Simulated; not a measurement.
# ScH2: candidate structures, part 2 of 4

2 trial structures of ScH2 are relaxed, then compared.

DFT PBE, scalar-relativistic, plane waves, PAW. The steps go on from the part before.

**3. Full relaxation (candidate A)**

input.yaml

```yaml
crystal:
  lattice:
    - [3.9950678182, 0.0, 0.0]
    - [-1.9975339091, 3.4598302204, 0.0]
    - [0.0, 0.0, 5.7378305032]
  atoms:
    - { symbol: Sc, position: [0.5, 0.5, 0.8333333333] }
    - { symbol: Sc, position: [0.0, 0.5, 0.1666666667] }
    - { symbol: Sc, position: [0.5, 0.0, 0.5] }
    - { symbol: H, position: [0.1667, 0.8333, 0.8333333333] }
    - { symbol: H, position: [0.3334, 0.1667, 0.1666666667] }
    - { symbol: H, position: [0.1667, 0.3334, 0.5] }
    - { symbol: H, position: [0.8333, 0.1667, 0.8333333333] }
    - { symbol: H, position: [0.6666, 0.8333, 0.1666666667] }
    - { symbol: H, position: [0.8333, 0.6666, 0.5] }
basis:
  ecutwfc: 420
kpoints:
  mp_grid: { grid: [12, 12, 8] }
hamiltonian:
  xc: pbe
scf:
  occupations: { method: gaussian, width: 0.1 }
output:
  forces: true
  stress: true
  eigenvalues: true
relax:
  adjacent_minimum: "off"
  f_tol: 0.01
  max_steps: 80
  cell: { stress_tol: 0.05 }
```

Launch:

```sh
dft run input.yaml --threads 1 --pin off --max-ram 2560MiB --backend cpu --events-out ev --progress --plain --runs-dir out
```

Log:

```text
Warning: RAYON_NUM_THREADS=1 ignored (pool sized by the plan → 1); use --threads N
Engine: dft, aarch64-unknown-linux-gnu
Pseudopotentials: kind: paw
Pseudopotential: Sc, paw, valence charge 11, recommended cutoff 420 eV (normal), Sc.paw
Pseudopotential: H, paw, valence charge 1, recommended cutoff 420 eV (normal), H.paw
Functional definition: PBE
  parameter kappa = 0.804
  parameter beta = 0.06672455060314922
  exchange = pbe_x(kappa = kappa, mu = beta*pi^2/3)
  correlation = pbe_c(beta = beta)
Crystal: 9 atoms, lattice volume = 79.310 Å³
Basis set: ecut = 420 eV, 1543 PW (Γ), exchange–correlation on 54×54×80 points (8 copies of the dense FFT grid, shifted against one another)
Bands: 29, of which v1, the nominal top of the filled ones, is band 20 counted from 1 (19 counted from 0)
Symmetry: 12 space group operations
Space group: P6222 (ITA 180), of the structure as read, at distance tolerance 4.3e-5 Å
k-points: 95 of 1152 (time reversal used)
Non-local potential: Sc, projectors of the file, l = 0: 3, l = 1: 2, l = 2: 3, l = 3: 1
Non-local potential: H, projectors of the file, l = 0: 2, l = 1: 1
PAW form: soft (Blöchl's): semilocal exchange-correlation on the pseudo side does not see the compensation charge
PAW one-centre angular grid: Sc, 590 points (default); XC on 64 Gauss nodes
PAW one-centre angular grid: H, 110 points (default); XC on 64 Gauss nodes
Initial density: superposition of atomic densities (neutral atoms: chi_scale 0, normalization atom), corrected by the library's trained network
Initial wavefunctions: pseudopotential atomic-orbital guess
Functional: x = pbe(κ = 0.804, μ = 0.2195149727645171), c = pbe(β = 0.06672455060314922)
SCF iter   1: F=—  HF=-6503.528710 eV  |F-HF|=—  |Δ(HF+E_count)|=         —  Δρ=8.88e-3  dr2=4.08e-2  ethr=1.77e-3  ⟨swp⟩=4.6  Hψ=9958  notcnv=0
preconditioner: auto → Kerker (q_TF=auto, 2.424 Å⁻¹)  [metal: Δε(μ)=0.008 eV  Ē_g=5.932 eV  σ=0.100 eV  W_gap=0.05  n_scr=22 (ndim 8)  ℏωp=16.1 eV  f_vac=0.000  D(μ)=5.61/eV (n_scr^D=54)]
SCF iter   2: F=—  HF=-6503.522492 eV  |F-HF|=—  |Δ(HF+E_count)|=   6.22e-3  Δρ=4.64e-3  dr2=1.19e-2  ethr=1.05e-4  ⟨swp⟩=1.0  Hψ=3515  notcnv=0
SCF iter   3: F=—  HF=-6503.521491 eV  |F-HF|=—  |Δ(HF+E_count)|=   1.00e-3  Δρ=8.26e-4  dr2=3.84e-4  ethr=3.05e-5  ⟨swp⟩=2.4  Hψ=3536  notcnv=0  defer=1
SCF iter   4: F=—  HF=-6503.521600 eV  |F-HF|=—  |Δ(HF+E_count)|=   1.08e-4  Δρ=1.17e-4  dr2=7.21e-6  ethr=9.84e-7  ⟨swp⟩=2.3  Hψ=2915  notcnv=0  defer=1
SCF iter   5: F=—  HF=-6503.521561 eV  |F-HF|=—  |Δ(HF+E_count)|=   3.84e-5  Δρ=2.61e-5  dr2=2.71e-7  ethr=1.85e-8  ⟨swp⟩=3.0  Hψ=4475  notcnv=0  defer=8
SCF iter   6: F=-6503.521561 eV  HF=-6503.521561 eV  |F-HF|=7.54e-9  |Δ(HF+E_count)|=   2.20e-7  Δρ=4.92e-6  dr2=1.35e-8  ethr=2.56e-10  ⟨swp⟩=8.0  Hψ=10533  notcnv=0
SCF 1 converged in 6 iterations: F = -6503.521561 eV  dr2 = 1.35e-8
relax step   1: F+E_penalty+E_count = -6503.52156141 eV  Δ(F+E_penalty+E_count) = +0.000e0 eV  max|allowed force component| = 3.554e-1 eV/Å  Δτ_max = 0.0000 Å  P = +0.526 GPa  Ω = 79.310 Å³  (6 SCF iters, dr2 threshold 1.00e-7 eV, accepted)
Crystal: 9 atoms, lattice volume = 79.205 Å³
Basis set: ecut = 420 eV, 1533 PW (Γ), exchange–correlation on 54×54×80 points (8 copies of the dense FFT grid, shifted against one another)
Initial density: handed on by an earlier stage of this run
Initial wavefunctions: those handed on with the density
iter 1 solved again at ethr=3.23e-5 eV; its pass at ethr=3.10e-3 eV (dr2=1.26e-2 eV) is discarded
SCF iter   1: F=—  HF=-6504.120946 eV  |F-HF|=—  |Δ(HF+E_count)|=         —  Δρ=4.85e-3  dr2=1.25e-2  ethr=3.23e-5  ⟨swp⟩=1.1  Hψ=15844  notcnv=0
preconditioner: auto → Kerker (q_TF=auto, 2.424 Å⁻¹)  [metal: Δε(μ)=0.003 eV  Ē_g=6.082 eV  σ=0.100 eV  W_gap=0.02  n_scr=22 (ndim 8)  ℏωp=16.2 eV  f_vac=0.000  D(μ)=5.72/eV (n_scr^D=54)]
SCF iter   2: F=—  HF=-6504.120491 eV  |F-HF|=—  |Δ(HF+E_count)|=   4.55e-4  Δρ=2.89e-3  dr2=4.99e-3  ethr=3.21e-5  ⟨swp⟩=1.0  Hψ=2755  notcnv=0
SCF iter   3: F=—  HF=-6504.119881 eV  |F-HF|=—  |Δ(HF+E_count)|=   6.11e-4  Δρ=3.07e-4  dr2=6.57e-5  ethr=1.28e-5  ⟨swp⟩=2.0  Hψ=3345  notcnv=0
SCF iter   4: F=—  HF=-6504.119860 eV  |F-HF|=—  |Δ(HF+E_count)|=   2.11e-5  Δρ=8.51e-5  dr2=4.18e-6  ethr=1.69e-7  ⟨swp⟩=2.6  Hψ=3443  notcnv=0
iter 5 did not close the SCF: its close was put off for the readings that it lacked (scf_convergence_deferred on its scf_iter line)
SCF iter   5: F=-6504.119861 eV  HF=-6504.119861 eV  |F-HF|=5.79e-8  |Δ(HF+E_count)|=   1.42e-6  Δρ=1.50e-5  dr2=1.11e-7  ethr=1.07e-8  ⟨swp⟩=2.2  Hψ=3596  notcnv=0
SCF iter   6: F=-6504.119861 eV  HF=-6504.119861 eV  |F-HF|=2.17e-9  |Δ(HF+E_count)|=   6.81e-8  Δρ=2.87e-6  dr2=5.16e-9  ethr=2.84e-10  ⟨swp⟩=2.0  Hψ=7635  notcnv=0
SCF 2 converged in 6 iterations: F = -6504.119861 eV  dr2 = 5.16e-9
relax step   2: F+E_penalty+E_count = -6504.11986099 eV  Δ(F+E_penalty+E_count) = -5.983e-1 eV  max|allowed force component| = 1.565e-1 eV/Å  Δτ_max = 0.0518 Å  P = -0.057 GPa  Ω = 79.205 Å³  energy of the carried Pulay correction = +1.001e-4 eV  (6 SCF iters, dr2 threshold 9.00e-7 eV, accepted)
Crystal: 9 atoms, lattice volume = 77.974 Å³
Basis set: ecut = 420 eV, 1521 PW (Γ), exchange–correlation on 54×54×80 points (8 copies of the dense FFT grid, shifted against one another)
iter 1 solved again at ethr=7.73e-5 eV; its pass at ethr=3.10e-3 eV (dr2=3.01e-2 eV) is discarded
SCF iter   1: F=—  HF=-6504.639166 eV  |F-HF|=—  |Δ(HF+E_count)|=         —  Δρ=6.64e-3  dr2=3.04e-2  ethr=7.73e-5  ⟨swp⟩=1.0  Hψ=15873  notcnv=0
preconditioner: auto → Kerker (q_TF=auto, 2.431 Å⁻¹)  [metal: Δε(μ)=0.014 eV  Ē_g=6.228 eV  σ=0.100 eV  W_gap=0.08  n_scr=22 (ndim 8)  ℏωp=16.3 eV  f_vac=0.000  D(μ)=4.81/eV (n_scr^D=42)]
SCF iter   2: F=—  HF=-6504.634449 eV  |F-HF|=—  |Δ(HF+E_count)|=   4.72e-3  Δρ=3.39e-3  dr2=8.74e-3  ethr=7.73e-5  ⟨swp⟩=1.0  Hψ=2758  notcnv=0
SCF iter   3: F=—  HF=-6504.632847 eV  |F-HF|=—  |Δ(HF+E_count)|=   1.60e-3  Δρ=5.19e-4  dr2=2.16e-4  ethr=2.24e-5  ⟨swp⟩=2.0  Hψ=3379  notcnv=0
SCF iter   4: F=—  HF=-6504.632872 eV  |F-HF|=—  |Δ(HF+E_count)|=   2.50e-5  Δρ=1.20e-4  dr2=7.73e-6  ethr=5.55e-7  ⟨swp⟩=2.0  Hψ=3352  notcnv=0
iter 5 did not close the SCF: its close was put off for the readings that it lacked (scf_convergence_deferred on its scf_iter line)
SCF iter   5: F=-6504.632874 eV  HF=-6504.632874 eV  |F-HF|=2.69e-8  |Δ(HF+E_count)|=   1.60e-6  Δρ=2.15e-5  dr2=2.86e-7  ethr=1.98e-8  ⟨swp⟩=2.9  Hψ=4433  notcnv=0
SCF iter   6: F=-6504.632874 eV  HF=-6504.632874 eV  |F-HF|=1.37e-9  |Δ(HF+E_count)|=   7.31e-8  Δρ=5.71e-6  dr2=2.75e-8  ethr=7.33e-10  ⟨swp⟩=2.5  Hψ=8358  notcnv=0
SCF 3 converged in 6 iterations: F = -6504.632874 eV  dr2 = 2.75e-8
relax step   3: F+E_penalty+E_count = -6504.63287387 eV  Δ(F+E_penalty+E_count) = -5.130e-1 eV  max|allowed force component| = 4.316e-2 eV/Å  Δτ_max = 0.0073 Å  P = +0.325 GPa  Ω = 77.974 Å³  energy of the carried Pulay correction = +1.283e-3 eV  (6 SCF iters, dr2 threshold 9.00e-7 eV, accepted)
[... from here on, the SCF cycles and remarks between the steps are left out ...]
relax step   4: F+E_penalty+E_count = -6505.04290153 eV  Δ(F+E_penalty+E_count) = -4.100e-1 eV  max|allowed force component| = 1.197e-2 eV/Å  Δτ_max = 0.0067 Å  P = +1.200 GPa  Ω = 76.915 Å³  energy of the carried Pulay correction = +2.315e-3 eV  (6 SCF iters, dr2 threshold 9.00e-7 eV, accepted)
relax step   5: F+E_penalty+E_count = -6505.30024974 eV  Δ(F+E_penalty+E_count) = -2.573e-1 eV  max|allowed force component| = 1.724e-2 eV/Å  Δτ_max = 0.0116 Å  P = +1.300 GPa  Ω = 77.069 Å³  energy of the carried Pulay correction = +2.164e-3 eV  (6 SCF iters, dr2 threshold 9.00e-7 eV, accepted)
relax step   6: F+E_penalty+E_count = -6505.43996989 eV  Δ(F+E_penalty+E_count) = -1.397e-1 eV  max|allowed force component| = 8.647e-4 eV/Å  Δτ_max = 0.0116 Å  P = +0.635 GPa  Ω = 78.184 Å³  energy of the carried Pulay correction = +1.079e-3 eV  (6 SCF iters, dr2 threshold 9.00e-7 eV, accepted)
relax step   7: F+E_penalty+E_count = -6505.47357258 eV  Δ(F+E_penalty+E_count) = -3.360e-2 eV  max|allowed force component| = 9.332e-3 eV/Å  Δτ_max = 0.0052 Å  P = -0.347 GPa  Ω = 79.732 Å³  energy of the carried Pulay correction = -4.011e-4 eV  (6 SCF iters, dr2 threshold 9.00e-7 eV, accepted)
relax step   8: F+E_penalty+E_count = -6505.47524982 eV  Δ(F+E_penalty+E_count) = -1.677e-3 eV  max|allowed force component| = 2.819e-2 eV/Å  Δτ_max = 0.0050 Å  P = +0.409 GPa  Ω = 78.990 Å³  energy of the carried Pulay correction = +3.049e-4 eV  (6 SCF iters, dr2 threshold 9.00e-7 eV, accepted)
relax step   9: F+E_penalty+E_count = -6505.47572585 eV  Δ(F+E_penalty+E_count) = -4.760e-4 eV  max|allowed force component| = 9.541e-4 eV/Å  Δτ_max = 0.0045 Å  P = +0.003 GPa  Ω = 79.311 Å³  energy of the carried Pulay correction = -1.347e-6 eV  (6 SCF iters, dr2 threshold 5.53e-7 eV, accepted)
relax step  10: F+E_penalty+E_count = -6505.56700650 eV  Δ(F+E_penalty+E_count) = -9.128e-2 eV  max|allowed force component| = 6.627e-5 eV/Å  Δτ_max = 0.0000 Å  P = +1.186 GPa  Ω = 79.311 Å³  stress off target by 3.41e0 GPa  SCF on the basis re-selected at this cell (its energy is not comparable with the rows above)  (7 SCF iters)
relax step  11: F+E_penalty+E_count = -6505.59391833 eV  Δ(F+E_penalty+E_count) = -2.691e-2 eV  max|allowed force component| = 3.300e-4 eV/Å  Δτ_max = 0.0032 Å  P = +0.539 GPa  Ω = 80.716 Å³  energy of the carried Pulay correction = -1.518e-3 eV  (6 SCF iters, dr2 threshold 9.00e-7 eV, accepted)
relax step  12: F+E_penalty+E_count = -6505.60244005 eV  Δ(F+E_penalty+E_count) = -8.522e-3 eV  max|allowed force component| = 7.481e-4 eV/Å  Δτ_max = 0.0028 Å  P = +0.162 GPa  Ω = 81.921 Å³  energy of the carried Pulay correction = -2.799e-3 eV  (6 SCF iters, dr2 threshold 9.00e-7 eV, accepted)
relax step  13: F+E_penalty+E_count = -6505.60251026 eV  Δ(F+E_penalty+E_count) = -7.022e-5 eV  max|allowed force component| = 4.551e-5 eV/Å  Δτ_max = 0.0006 Å  P = -0.045 GPa  Ω = 82.399 Å³  energy of the carried Pulay correction = -3.301e-3 eV  (6 SCF iters, dr2 threshold 3.33e-7 eV, accepted)
relax step  14: F+E_penalty+E_count = -6505.60255976 eV  Δ(F+E_penalty+E_count) = -4.949e-5 eV  max|allowed force component| = 1.082e-4 eV/Å  Δτ_max = 0.0000 Å  P = +0.003 GPa  Ω = 82.358 Å³  energy of the carried Pulay correction = -3.258e-3 eV  (6 SCF iters, dr2 threshold 8.67e-9 eV, accepted)
relax step  15: F+E_penalty+E_count = -6505.60675359 eV  Δ(F+E_penalty+E_count) = -4.194e-3 eV  max|allowed force component| = 1.147e-6 eV/Å  Δτ_max = 0.0000 Å  P = +0.032 GPa  Ω = 82.358 Å³  stress off target by 7.87e-2 GPa  SCF on the basis re-selected at this cell (its energy is not comparable with the rows above)  (6 SCF iters)
relax step  16: F+E_penalty+E_count = -6505.60669178 eV  Δ(F+E_penalty+E_count) = +6.181e-5 eV  max|allowed force component| = 2.961e-5 eV/Å  Δτ_max = 0.0002 Å  P = +0.003 GPa  Ω = 82.445 Å³  energy of the carried Pulay correction = -9.117e-5 eV  (6 SCF iters, dr2 threshold 1.55e-8 eV, accepted)
iter 1 solved again at ethr=7.99e-9 eV; its pass at ethr=3.10e-3 eV (dr2=3.12e-6 eV) is discarded
SCF iter   1: F=—  HF=-6505.606942 eV  |F-HF|=—  |Δ(HF+E_count)|=         —  Δρ=5.69e-6  dr2=4.82e-9  ethr=7.99e-9  ⟨swp⟩=3.3  Hψ=17353  notcnv=0
SCF iter   2: F=—  HF=-6505.606784 eV  |F-HF|=—  |Δ(HF+E_count)|=   1.58e-4  Δρ=2.71e-6  dr2=7.01e-10  ethr=1.24e-11  ⟨swp⟩=3.2  Hψ=5159  notcnv=0
SCF iter   3: F=—  HF=-6505.606784 eV  |F-HF|=—  |Δ(HF+E_count)|=   3.97e-9  Δρ=1.45e-6  dr2=2.08e-10  ethr=1.80e-12  ⟨swp⟩=2.0  Hψ=3401  notcnv=0
iter 4 did not close the SCF: its close was put off for the readings that it lacked (scf_convergence_deferred on its scf_iter line)
SCF iter   4: F=-6505.606784 eV  HF=-6505.606784 eV  |F-HF|=1.82e-12  |Δ(HF+E_count)|=   1.59e-9  Δρ=5.94e-8  dr2=1.90e-12  ethr=1.00e-12  ⟨swp⟩=2.0  Hψ=3457  notcnv=0
iter 5 did not close the SCF: its close was put off for the readings that it lacked (scf_convergence_deferred on its scf_iter line)
SCF iter   5: F=-6505.606784 eV  HF=-6505.606784 eV  |F-HF|=0.00e0  |Δ(HF+E_count)|=  1.82e-12  Δρ=2.67e-8  dr2=3.19e-13  ethr=1.00e-12  ⟨swp⟩=1.0  Hψ=2755  notcnv=0
iter 6 did not close the SCF: its close was put off for the readings that it lacked (scf_convergence_deferred on its scf_iter line)
SCF iter   6: F=-6505.606784 eV  HF=-6505.606784 eV  |F-HF|=9.09e-13  |Δ(HF+E_count)|=  9.09e-13  Δρ=9.33e-9  dr2=2.60e-14  ethr=1.00e-12  ⟨swp⟩=1.0  Hψ=2755  notcnv=0
iter 7 did not close the SCF: its close was put off for the readings that it lacked (scf_convergence_deferred on its scf_iter line)
SCF iter   7: F=-6505.606784 eV  HF=-6505.606784 eV  |F-HF|=1.82e-12  |Δ(HF+E_count)|=  9.09e-13  Δρ=3.48e-9  dr2=3.05e-15  ethr=1.00e-12  ⟨swp⟩=1.0  Hψ=2755  notcnv=0
SCF iter   8: F=-6505.606784 eV  HF=-6505.606784 eV  |F-HF|=9.09e-13  |Δ(HF+E_count)|=  9.09e-13  Δρ=1.57e-9  dr2=6.68e-16  ethr=1.00e-12  ⟨swp⟩=1.0  Hψ=5890  notcnv=0
SCF 17 converged in 8 iterations: F = -6505.606784 eV  dr2 = 6.68e-16
relax step  17: F+E_penalty+E_count = -6505.60678358 eV  Δ(F+E_penalty+E_count) = -9.180e-5 eV  max|allowed force component| = 2.679e-5 eV/Å  Δτ_max = 0.0000 Å  P = +0.003 GPa  Ω = 82.445 Å³  stress off target by 1.18e-2 GPa  SCF on the basis re-selected at this cell (its energy is not comparable with the rows above)  (8 SCF iters)
basis re-selected at this cell: Δ(F+E_penalty+E_count) = -9.180e-5 eV, ΔP = +0.000 GPa vs the last step (what re-selecting the basis moved, of the pressure what is left beyond the Pulay correction that the steps carried, after the strain that the cell walked since its last selection, with what the two solves' SCF thresholds leave and, on support functions, any second-order correction that the steps lacked; it is no measure of the basis error at this ecutwfc). This SCF's stress stands 1.18e-2 GPa from its target on what of the cell is left free (relax.cell.stress_tol is 5.00e-2 GPa) and its largest allowed force component is 2.68e-5 eV/Å (relax.f_tol is 1.00e-2 eV/Å): within both
SCF converged after 8 iterations
Free energy (F): -6505.606784 eV
Harris-Foulkes:  -6505.606784 eV  (|F-HF|=9.09e-13)
Internal energy: -6505.589227 eV  (E = F + TS)
E sigma→0 (E₀):  -6505.598005 eV
Entropy (-TS):   -0.017557 eV (-1.951 meV/atom)
Fermi energy:    8.970081 eV
--- Per-component energies (eV) ---
  E_band       = -502.160333
  E_kinetic    = 872.979987
  E_local      = -2541.798832  (includes V_loc(G=0)·N_el)
  E_nonlocal   = 254.881699
  E_hartree    = 863.693742
  E_xc         = -371.596254
  E_vxc        = -463.635993  (∫ρ·V_xc dr)
  E_paw        = -2869.390374  (= ΣΔE_a)
  E_vpaw       = -351.967663  (= ΣTr[D̂ρ^β])
  E_aug_tail   = -0.007014  (compensation charges beyond the density's cutoff)
  E_ewald      = -2714.352181
  E_smearing   = -0.017557  (= −TS)
  E_closure    = -0.000000  (closes the sum)
  Σ components = -6505.606784   (vs F -6505.606784, Δ=0.00e0)
--- Forces (eV/Å), atoms counted from 1 ---
  atom   1  Sc     0.00000000     0.00000000     0.00000000
  atom   2  Sc     0.00000000    -0.00000000    -0.00000000
  atom   3  Sc    -0.00000000     0.00000000     0.00000000
  atom   4  H     -0.00002320     0.00001340    -0.00000000
  atom   5  H     -0.00002320    -0.00001340     0.00000000
  atom   6  H     -0.00000000    -0.00002679    -0.00000000
  atom   7  H      0.00002320    -0.00001340     0.00000000
  atom   8  H      0.00002320     0.00001340    -0.00000000
  atom   9  H      0.00000000     0.00002679     0.00000000
  max |Σ_I F_I| component: 1.86e-17 eV/Å
--- Stress (GPa, compression-positive) ---
       -0.001245       0.000000       0.000000
        0.000000      -0.001245      -0.000000
        0.000000      -0.000000       0.011794
  P = ⅓ Tr σ = 0.0031 GPa (0.031 kbar)
--- Band table (eV; the first three rows and the last of 95) ---
  k-point 0: bands = ["-40.2761", "-40.2225", "-40.2225", "-19.0908", "-19.0908", "-18.8358", "-18.7960", "-18.7960", "-18.7647", "-18.7376", "-18.7376", "-18.7375", "0.1693", "1.7471", "1.7471", "8.9801", "8.9801", "9.5630", "9.7927", "9.7927", "9.8469", "10.2795", "10.2795", "10.4449", "10.5270", "10.5796", "10.5796", "11.2014", "11.2014"]
  k-point 1: bands = ["-40.2749", "-40.2312", "-40.2150", "-19.1343", "-19.0396", "-18.8341", "-18.7990", "-18.7944", "-18.7723", "-18.7457", "-18.7382", "-18.7289", "0.2027", "1.4781", "1.9827", "8.9868", "9.0217", "9.5695", "9.7291", "9.8666", "9.8815", "10.1286", "10.2492", "10.3702", "10.5345", "10.6837", "10.6978", "10.9796", "11.3591"]
  k-point 2: bands = ["-40.2714", "-40.2404", "-40.2093", "-19.1676", "-18.9841", "-18.8293", "-18.8020", "-18.7966", "-18.7946", "-18.7504", "-18.7405", "-18.7215", "0.3014", "1.1961", "2.1662", "9.0520", "9.0865", "9.5699", "9.6949", "9.9204", "9.9760", "10.0205", "10.0427", "10.2539", "10.6828", "10.7553", "10.7764", "10.8482", "11.3659"]
  k-point 94: bands = ["-40.2327", "-40.2092", "-40.2092", "-19.0601", "-19.0601", "-19.0490", "-18.9224", "-18.9224", "-18.8772", "-18.8575", "-18.8575", "-18.7770", "4.1083", "4.2148", "4.2148", "4.6891", "4.6891", "5.4129", "8.9163", "9.4163", "9.4163", "9.5399", "10.9479", "10.9479", "11.8403", "11.8403", "12.6606", "13.4692", "13.4958"]
--- Relaxed structure (14 steps of the walk, 14 accepted, 3 SCFs on fresh bases) ---
  F+E_penalty+E_count = -6505.60678358 eV   max|allowed force component| = 2.679e-5 eV/Å   (the final SCF, on the basis selected at the relaxed cell)
  cell:  # Å, volume = 82.4449 Å³
    - [3.5018827783525923, -1.5552627862112087e-33, 5.372507249208559e-34]
    - [-1.7509413891762962, 3.032719447128576, 4.1556488194949777e-35]
    - [-3.4293992688518893e-34, 1.3717597075407554e-33, 7.763007680019316]
  atoms:
    - { symbol: Sc, position: [0.5, 0.5, 0.8333333333333335] }
    - { symbol: Sc, position: [2.7755575615628914e-17, 0.5, 0.16666666666666669] }
    - { symbol: Sc, position: [0.49999999999999994, 1.1490182212810796e-19, 0.5] }
    - { symbol: H, position: [0.16908159722259614, 0.8309184027774041, 0.8333333333333335] }
    - { symbol: H, position: [0.33816319444519205, 0.1690815972225961, 0.16666666666666669] }
    - { symbol: H, position: [0.1690815972225961, 0.3381631944451922, 0.5] }
    - { symbol: H, position: [0.8309184027774038, 0.1690815972225961, 0.8333333333333335] }
    - { symbol: H, position: [0.6618368055548078, 0.8309184027774041, 0.16666666666666669] }
    - { symbol: H, position: [0.8309184027774039, 0.661836805554808, 0.5] }
```

Run time: 5.3 min. Hardware: 1 thread of Arm Neoverse V2, shared host; peak memory 0.47 GiB.

Step by step:

```
step  E - E(step 1) (eV/cell)  largest force component (eV/Å)  pressure (GPa)  volume (Å³)
   1                   0.0000                          0.3554            0.53        79.31
   2                  -0.5983                          0.1565           -0.06        79.20
   3                  -1.1113                          0.0432            0.32        77.97
   4                  -1.5213                          0.0120            1.20        76.91
   5                  -1.7787                          0.0172            1.30        77.07
   6                  -1.9184                          0.0009            0.63        78.18
   7                  -1.9520                          0.0093           -0.35        79.73
   8                  -1.9537                          0.0282            0.41        78.99
   9                  -1.9542                          0.0010            0.00        79.31
  10                  -2.0454                          0.0001            1.19        79.31
  11                  -2.0724                          0.0003            0.54        80.72
  12                  -2.0809                          0.0007            0.16        81.92
  13                  -2.0809                          0.0000           -0.05        82.40
  14                  -2.0810                          0.0001            0.00        82.36
  15                  -2.0852                          0.0000            0.03        82.36
  16                  -2.0851                          0.0000            0.00        82.44
  17                  -2.0852                          0.0000            0.00        82.44
```

Step 1 is the start. Steps 10, 15, 17 each repeat the geometry before them on a plane-wave basis chosen anew, so the energy can jump there without any move.

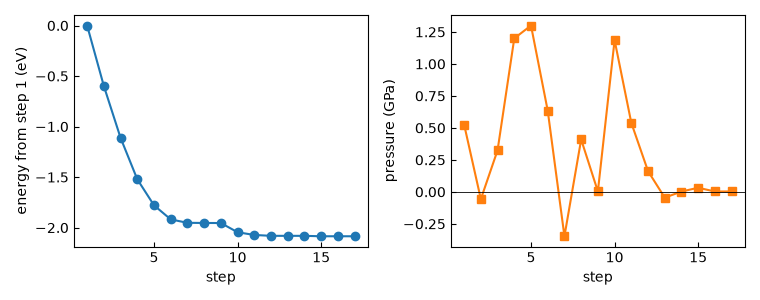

Energy and pressure along the relaxation.

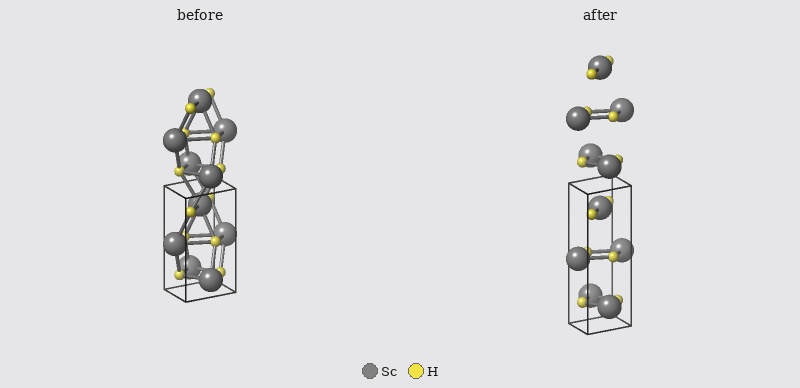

Before and after, at one scale.

|  | before | after | change |
| --- | --- | --- | --- |
| a (Å) | 3.995 | 3.502 | -12.3 % |
| b (Å) | 3.995 | 3.502 | -12.3 % |
| c (Å) | 5.738 | 7.763 | +35.3 % |
| volume (Å³/atom) | 8.81 | 9.16 | +4.0 % |
| shortest distance (Å) | 2.233 | 2.007 | -10.1 % |
| space group (0.01 Å) | P6_222 | P6_222 | same |

Forces and stress were held to the start's 12 operations: a distortion of lower symmetry was not tested.

**4. Candidate B: Cr2B type (I4/mcm, No. 140)**

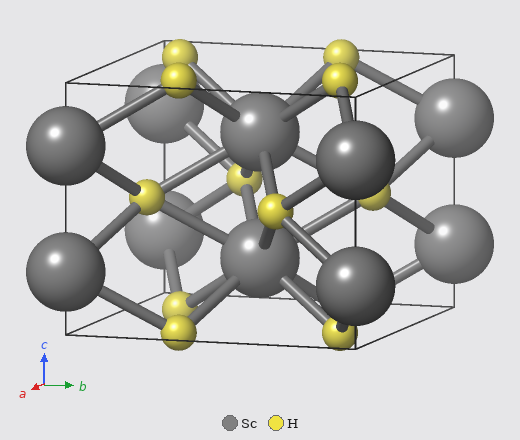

The start of candidate B, seen slightly off an axis (scandium grey, hydrogen yellow); 1×1×1 cells, with atoms on the faces drawn twice.

```
CELL_PARAMETERS angstrom
-2.54905 2.54905 2.12183
2.54905 -2.54905 2.12183
2.54905 2.54905 -2.12183
ATOMIC_POSITIONS crystal
Sc 0.25000 0.25000 0.00000
Sc 0.75000 0.75000 0.00000
H 0.66700 0.16700 0.83400
H 0.16700 0.33300 0.50000
H 0.33300 0.83300 0.16600
H 0.83300 0.66700 0.50000
```

[end of part 2 of 4]
